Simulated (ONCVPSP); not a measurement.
Pseudopotential generation, with input and output: Pb

Lead (Pb, Z = 82), core [Kr] 4d10 4f14, reference valence 5s2 5p6 5d10 6s1.5 6p2.5, valence charge 22. Level asked for: ONCV potential, PBE, fully relativistic, made with ONCVPSP 4.0.1.

### Input
```
# ATOM AND REFERENCE CONFIGURATION
# atsym  z   nc   nv     iexc    psfile
  Pb 82.00   10    5        4      upf
#
#   n    l    f
    1    0    2.00
    2    0    2.00
    2    1    6.00
    3    0    2.00
    3    1    6.00
    3    2   10.00
    4    0    2.00
    4    1    6.00
    4    2   10.00
    4    3   14.00
    5    0    2.00
    5    1    6.00
    5    2   10.00
    6    0    1.50
    6    1    2.50
#
# PSEUDOPOTENTIAL AND OPTIMIZATION
# lmax
    2
#
#   l,   rc,      ep,       ncon, nbas, qcut
    0    1.15    0.00    4    9    9.90
    1    1.85    0.00    4    8    5.90
    2    1.90    0.00    4    9    9.90
#
# LOCAL POTENTIAL
# lloc, lpopt,  rc(5),   dvloc0
    4    5    0.80    0.00
#
# VANDERBILT-KLEINMAN-BYLANDER PROJECTORs
# l, nproj, debl
    0    2    1.60
    1    2    3.60
    2    2    0.90
#
# MODEL CORE CHARGE
# icmod, fcfact, rcfact
    3    2.75    1.75
#
# LOG DERIVATIVE ANALYSIS
# epsh1, epsh2, depsh
   -7.00    5.00    0.04
#
# OUTPUT GRID
# rlmax, drl
    6.00    0.01
#
# TEST CONFIGURATIONS
# ncnf
    4
# nvcnf
#   n    l    f
    5
    5    0    2.00
    5    1    6.00
    5    2   10.00
    6    0    2.00
    6    1    2.00
#
    5
    5    0    2.00
    5    1    6.00
    5    2   10.00
    6    0    2.00
    6    1    1.00
#
    5
    5    0    2.00
    5    1    6.00
    5    2   10.00
    6    0    2.00
    6    1    0.00
#
    5
    5    0    2.00
    5    1    6.00
    5    2   10.00
    6    0    0.00
    6    1    0.00
#
```

Hardware: 1 CPU thread, shared host.

Command:
```bash
oncvpspr.x < Pb.dat > Pb.out
```

### The program's output (extracts)
```
ONCVPSP  (Optimized Norm-Conservinng Vanderbilt PSeudopotential)
relativistic version 4.0.1

#   n    l    f        energy (Ha)
    1    0    2.00    -3.2332927D+03
    2    0    2.00    -5.7781372D+02
    2    1    6.00    -4.7432961D+02    -5.5480910D+02
    3    0    2.00    -1.3870878D+02
    3    1    6.00    -1.1038922D+02    -1.2834610D+02
    3    2   10.00    -8.9573104D+01    -9.3393241D+01
    4    0    2.00    -3.1426414D+01
    4    1    6.00    -2.2548618D+01    -2.6943986D+01
    4    2   10.00    -1.4438030D+01    -1.5258140D+01
    4    3   14.00    -4.8169153D+00    -5.0017865D+00
    5    0    2.00    -5.3133946D+00
    5    1    6.00    -2.9645540D+00    -3.7856628D+00
    5    2   10.00    -7.6815010D-01    -8.6345510D-01
    6    0    1.50    -4.6097913D-01
    6    1    2.50    -1.2719249D-01    -1.8379212D-01

Reference configufation results
  iterations    22
  all-electron total energy (Ha)   -2.09284085D+04

Begin loop to  construct optimized pseudo wave functions
and semi-local pseudopoentials for all angular momenta

Calculating optimized projector #   1

 for l=   0

    Fraction of norm inside rc  0.862540
    Optimizing pswf for qcut=   9.89 a_B^-1,  ecut=  48.86 Ha
    Residual kinetic energy error=  4.75D-05 Ha
 ERROR pspot:  first pseudo wave function has node,          program will stop
 ERROR pspot: try changing psp parameters for this l
```

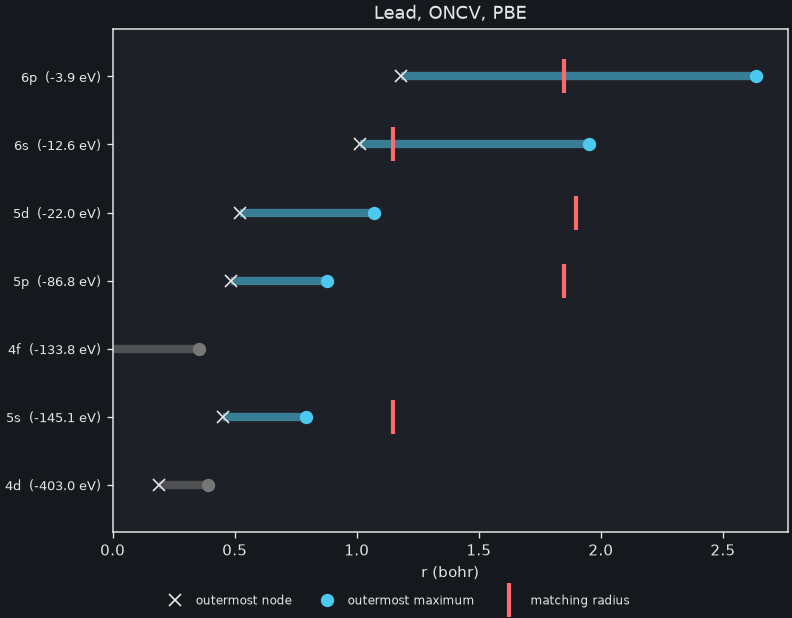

Fig. 1: Outer shells of the all-electron reference atom: each bar runs from the outermost node (or the nucleus) to the outermost maximum of u(r); the tick is the radius chosen for the pseudo-wave. Shells without a tick have no pseudo-wave of their own. Levels, nodes and maxima are from ld1.x, scalar-relativistic.

- Radii against the shells: 5s: 1.15 bohr, outside the maximum; 5p: 1.85 bohr, outside the maximum; 5d: 1.90 bohr, outside the maximum; 6s: 1.15 bohr, between node and maximum; 6p: 1.85 bohr, between node and maximum.

### What the run reported

| quantity | value |
| --- | --- |
| outcome | ended with an error |

### What went wrong

The generator stopped with the message “ERROR pspot: first pseudo wave function has node, program will stop”. In words: the optimised pseudo-wave of the first projector has a node, so the radial equation cannot be inverted for a potential. It was at work on the s channel when it stopped.

Run time: the ONCVPSP run behind this lasted 0.19 s of wall time on one thread (processor not recorded).
